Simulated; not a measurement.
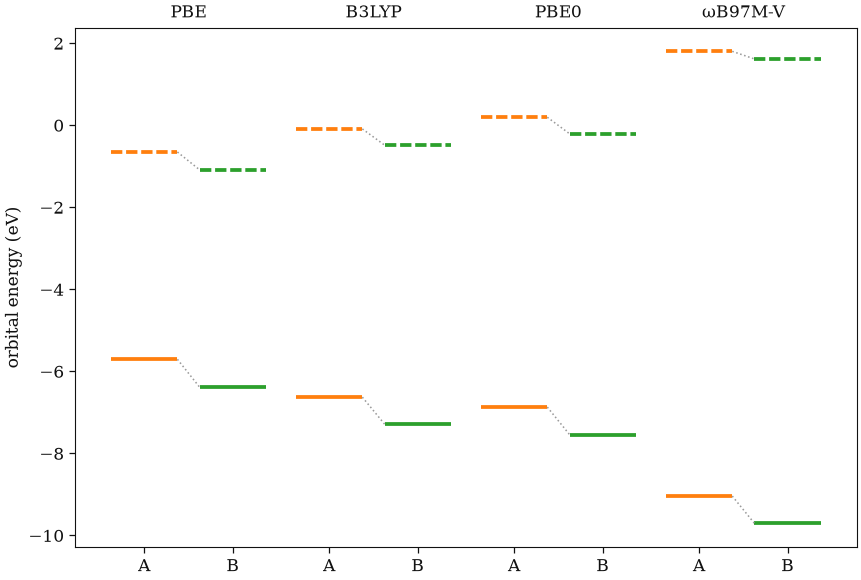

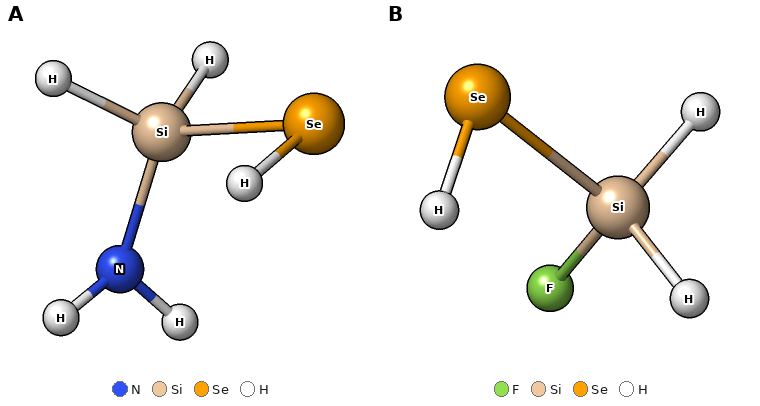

One change: A, SiNH₅Se (SMILES N[SiH2][SeH]), becomes B, SiH₃SeF (SMILES F[SiH2][SeH]). NH₂ on Si is replaced by F. HOMO (solid) and LUMO (dashed) computed in def2-TZVPP at PBE0-D4/def2-TZVP geometries, both minima by their frequencies, gas phase. Empty levels above zero depend strongly on the basis.

> What does the change do to HOMO and LUMO?

PBE: the HOMO falls by 0.68 eV, the LUMO falls by 0.43 eV, and the separation goes from 5.05 to 5.30 eV. B3LYP: the HOMO falls by 0.66 eV, the LUMO falls by 0.39 eV, and the separation goes from 6.54 to 6.80 eV. PBE0: the HOMO falls by 0.67 eV, the LUMO falls by 0.40 eV, and the separation goes from 7.07 to 7.33 eV. ωB97M-V: the HOMO falls by 0.67 eV, the LUMO falls by 0.19 eV, and the separation goes from 10.84 to 11.32 eV.

> Do the functionals agree on the effect?

They agree on the direction for both levels; the HOMO shift lies between −0.68 and −0.66 eV and the LUMO shift between −0.43 and −0.19 eV, while the separations themselves differ by up to 6.0 eV between functionals.
